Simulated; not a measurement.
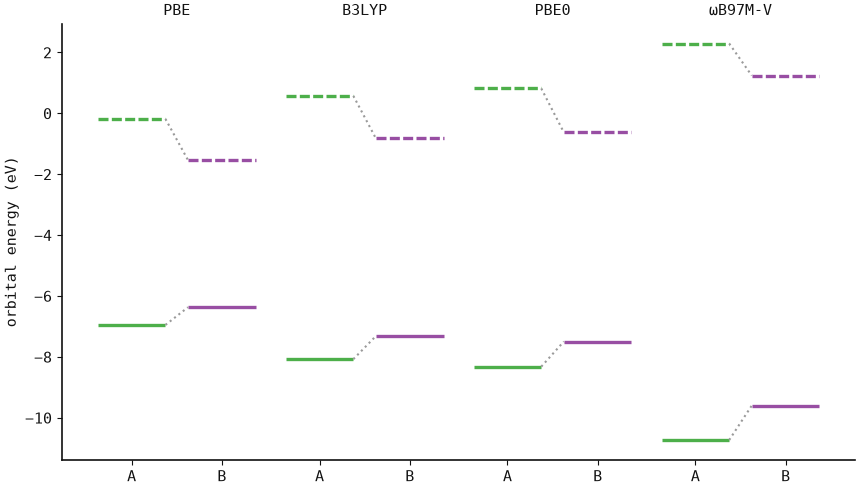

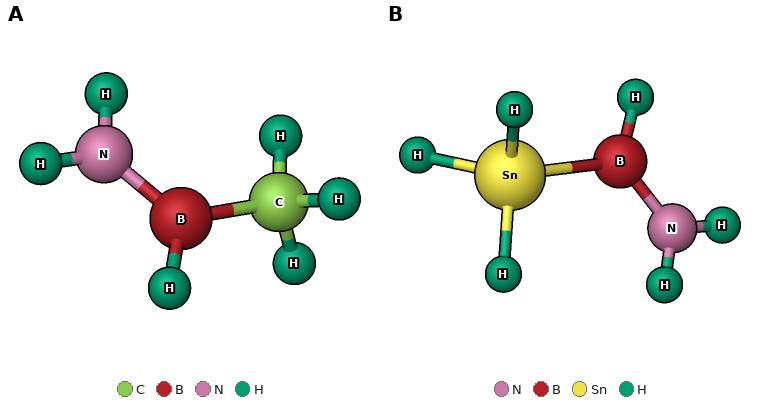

One change: A, CH₆BN (SMILES CBN), becomes B, BSnNH₆ (SMILES N[BH][SnH3]). CH₃ on B is replaced by SnH₃. HOMO (solid) and LUMO (dashed) computed in def2-TZVPP at PBE0-D4/def2-TZVP geometries, both minima by their frequencies, gas phase. Empty levels above zero depend strongly on the basis.

What does the change do to HOMO and LUMO?

Answer. PBE: the HOMO rises by 0.58 eV, the LUMO falls by 1.35 eV, and the separation goes from 6.77 to 4.83 eV. B3LYP: the HOMO rises by 0.76 eV, the LUMO falls by 1.40 eV, and the separation goes from 8.65 to 6.49 eV. PBE0: the HOMO rises by 0.83 eV, the LUMO falls by 1.44 eV, and the separation goes from 9.14 to 6.87 eV. ωB97M-V: the HOMO rises by 1.13 eV, the LUMO falls by 1.05 eV, and the separation goes from 13.02 to 10.84 eV.

Do the functionals agree on the effect?

Answer. They agree on the direction for both levels; the HOMO shift lies between 0.58 and 1.13 eV and the LUMO shift between −1.44 and −1.05 eV, while the separations themselves differ by up to 6.3 eV between functionals.

Caveats: core potentials past krypton; spin-orbit coupling is left out, and with Sn it can shift these values.
